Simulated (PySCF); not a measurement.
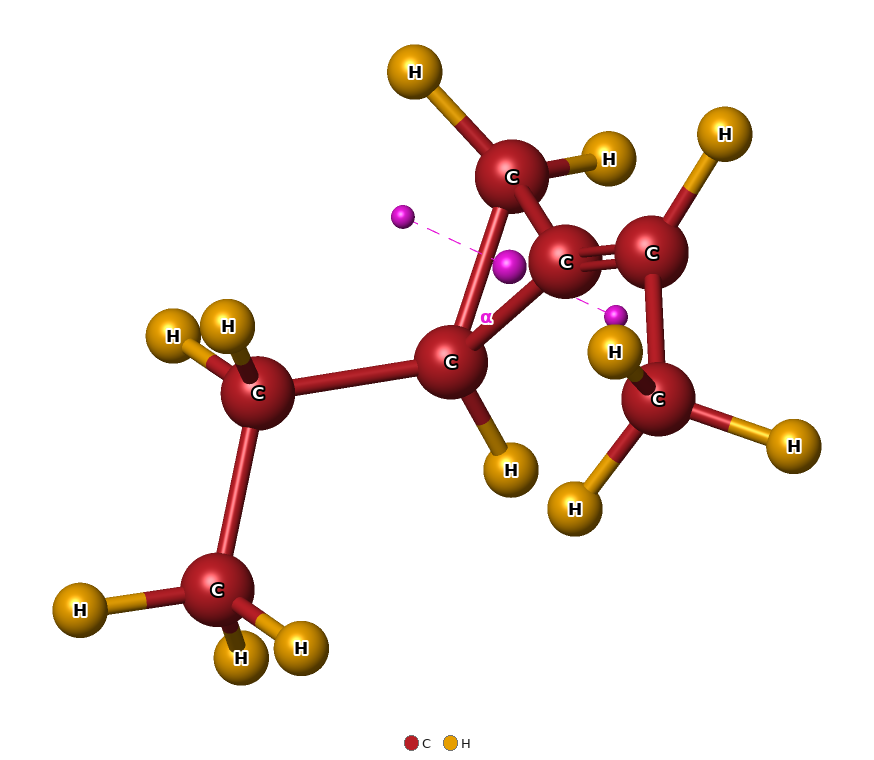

The small points mark where nucleus-independent chemical shifts (NICS) were computed: at the centre of each lettered ring and 1 Å above and below it. Geometry: an image of a reaction path computed with GFN2-xTB, not a minimum. Level of theory: GIAO PBE0/pcSseg-1 NMR shielding, non-relativistic, gas phase (PySCF 2.14.0).

Give NICS(0), NICS(1) and the out-of-plane component NICS(1)zz for each ring (means of the two sides).

```json
{"ring": "α", "members": "C3", "NICS(0)": "−32.5", "NICS(1)": "−7.8", "NICS(1)zz": "−18.4"}
```

Values in ppm.

Time and hardware: the PBE0/pcSseg-1 NMR shielding run behind this (19 atoms in its input) took 22 s (wall time) on one thread of Arm Neoverse V1, with a peak memory of 0.85 GiB. The host was shared, so the time is rough.
